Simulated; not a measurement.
# C on the P site in InP: how the atoms around it move

C on the P site in InP, a crystal with space group F4̄3m: charge state −1, in a supercell of 64 atoms whose total spin moment was set to 2 μB. The atoms were relaxed with LDA.

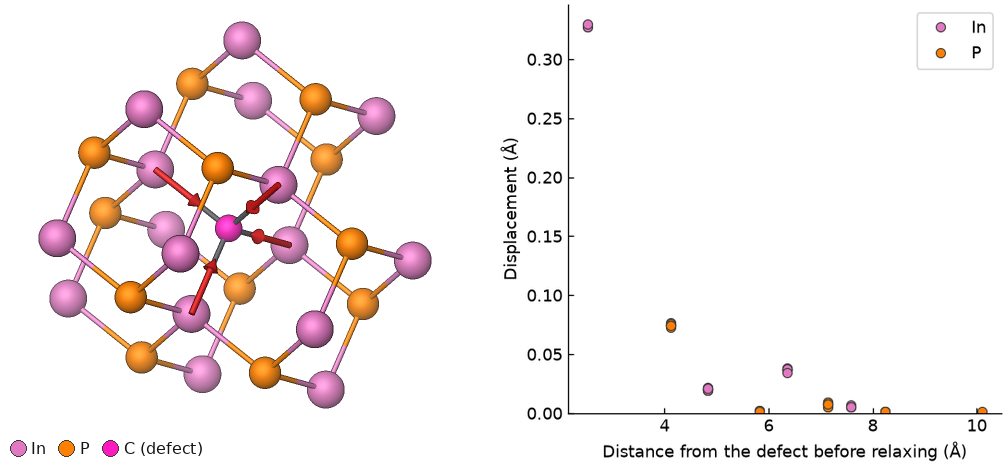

Left: the surroundings of the defect before relaxing, with arrows 5 times as long as the displacements. Right: how far each other atom moves.

The nearest neighbours of the C atom are four In. Their distance from it shrinks from 2.52 to 2.19 Å on average. The largest displacement of another atom is 0.33 Å; beyond 5.8 Å, half the shortest distance between a defect and its periodic image, no atom moves by more than 0.04 Å.

Measured cost: 2.6 min on 4 threads of Arm Neoverse V1, shared host (relaxation of atoms, LDA, spin-polarised, In32P31C, 64 atoms, charge -1, k-mesh 1×1×1, cutoff 420 eV).
